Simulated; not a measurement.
# Which axis? Three views of TlBr

TlBr (space group P6₃/mmc, No. 194), a = 5.550 Å and c = 6.543 Å. The picture shows the structure after relaxing cell and atoms with PBEsol.

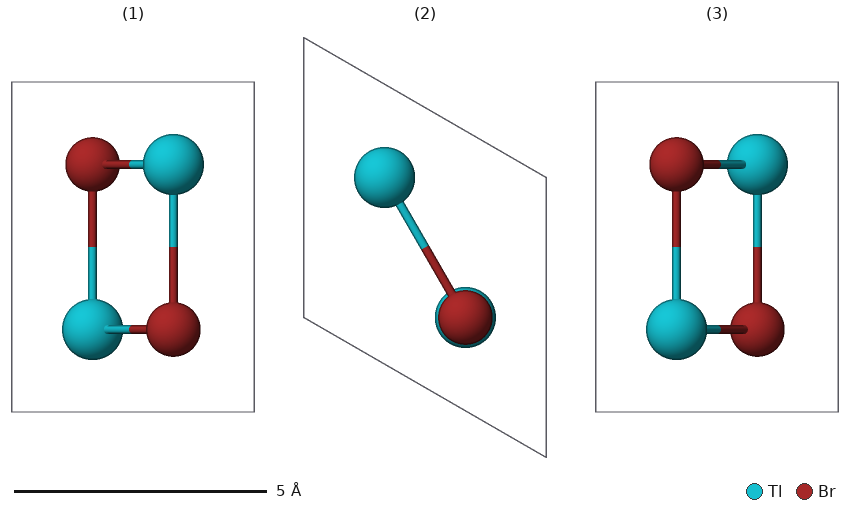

**Which panel looks down c?** Panel (2). Down c the outline of a hexagonal cell is a rhombus with angles of 60° and 120°, 5.55 Å on a side. The other two show rectangles of 4.81 by 6.54 Å, since a and b make an angle of 120° and so one of them is seen foreshortened.

Atoms that lie behind one another merge in such a view: the 4 balls drawn show at 4 places down a, 4 places down b and 2 places down c.

The structure was constructed for the calculation and doesn't come from an experiment.

The run (cell relaxation, PBEsol, TlBr, 4 atoms, k-mesh 6×6×4, cutoff 420 eV) took 4.7 s on 4 threads of Arm Neoverse V1, shared host.
